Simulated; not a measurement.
# CsH: zone-centre modes as displacements

CsH in the hexagonal space group P6₃/mmc; a = 5.096 Å and c = 6.079 Å. The arrows show how the atoms move in two of the vibrations at the zone centre; half a period later all arrows turn round. Modes computed with LDA by linear response (a plane-wave cutoff of 420 eV and 6 × 6 × 4 k-points), at the computed lattice constants.

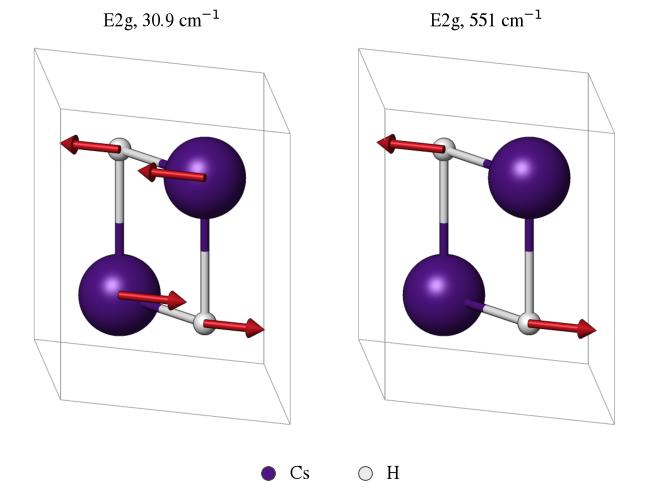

- The E2g mode at 30.9 cm⁻¹ is twofold, so the motion can also point elsewhere; in it Cs has 99 % of the kinetic energy.
- The E2g mode at 551 cm⁻¹ is twofold, so the motion can also point elsewhere; in it the Cs atoms stay at rest and the H atoms move. It is seen in Raman scattering.

This is a hypothetical crystal: its structure was drawn up for calculations, not measured.

Cost of the run (DFPT phonons and Raman tensors, LDA, CsH, 4 atoms, k-mesh 6×6×4, cutoff 420 eV): 1.8 min of wall time on 4 threads of Arm Neoverse V2, shared host.
